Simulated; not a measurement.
# Li3Pt: the cost of one run

Program: an electronic-structure code. Level of theory: DFT PBE, scalar-relativistic, plane waves, PAW. These are calculated values, not measurements.

### 1 The structure to begin with

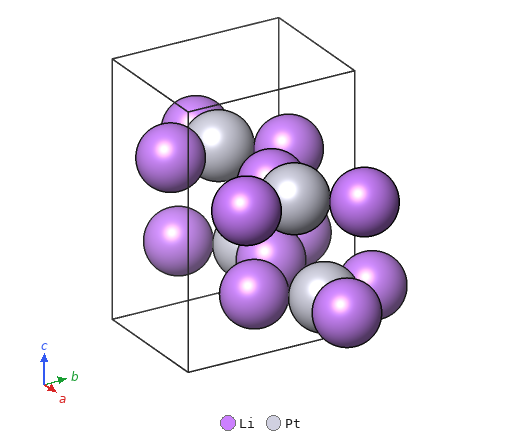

Start, viewed slightly off an axis; lithium purple, platinum light grey. 2×1×1 cells are drawn.

Coordinates:

```cif
data_structure
_symmetry_space_group_name_H-M 'P 1'
_symmetry_Int_Tables_number 1
_cell_length_a 5.1243
_cell_length_b 5.1243
_cell_length_c 5.5204
_cell_angle_alpha 90.000
_cell_angle_beta 90.000
_cell_angle_gamma 120.000
_cell_volume 125.54
loop_
_atom_site_label
_atom_site_type_symbol
_atom_site_fract_x
_atom_site_fract_y
_atom_site_fract_z
_atom_site_occupancy
Li1 Li 0.04550 0.37630 0.25000 1
Li2 Li 0.66920 0.04550 0.75000 1
Li3 Li 0.62370 0.66920 0.25000 1
Li4 Li 0.95450 0.62370 0.75000 1
Li5 Li 0.33080 0.95450 0.25000 1
Li6 Li 0.37630 0.33080 0.75000 1
Pt1 Pt 0.33333 0.66667 0.25000 1
Pt2 Pt 0.66667 0.33333 0.75000 1
```

This is candidate A: anti-BCl3 type (P6_3/m, No. 176).

(A quick probe on a coarse mesh, which set the mesh and smearing, is not shown.)

### 3 A loose first relaxation (candidate A)

The input, input.yaml:

```yaml
crystal:
  lattice:
    - [5.1242969063, 0.0, 0.0]
    - [-2.5621484532, 4.4377712974, 0.0]
    - [0.0, 0.0, 5.5204202937]
  atoms:
    - { symbol: Li, position: [0.0455, 0.3763, 0.25] }
    - { symbol: Li, position: [0.6692, 0.0455, 0.75] }
    - { symbol: Li, position: [0.6237, 0.6692, 0.25] }
    - { symbol: Li, position: [0.9545, 0.6237, 0.75] }
    - { symbol: Li, position: [0.3308, 0.9545, 0.25] }
    - { symbol: Li, position: [0.3763, 0.3308, 0.75] }
    - { symbol: Pt, position: [0.3333333333, 0.6666666667, 0.25] }
    - { symbol: Pt, position: [0.6666666667, 0.3333333333, 0.75] }
basis:
  ecutwfc: 420
kpoints:
  mp_grid: { grid: [6, 6, 4] }
hamiltonian:
  xc: pbe
scf:
  occupations: { method: gaussian, width: 0.1 }
  lower_state_search: "off"
output:
  forces: true
  stress: true
  eigenvalues: true
relax:
  adjacent_minimum: "off"
  f_tol: 0.04
  max_steps: 70
  cell: { stress_tol: 0.4 }
```

On the command line:

```
dft run input.yaml --threads 1 --pin off --max-ram 2560MiB --backend cpu --events-out ev --progress --plain --runs-dir out
```

**Question.** How long does this run take on 1 thread of Arm Neoverse V1, shared host, and how much memory does it need?

About 79 s, with a peak of 0.41 GiB.
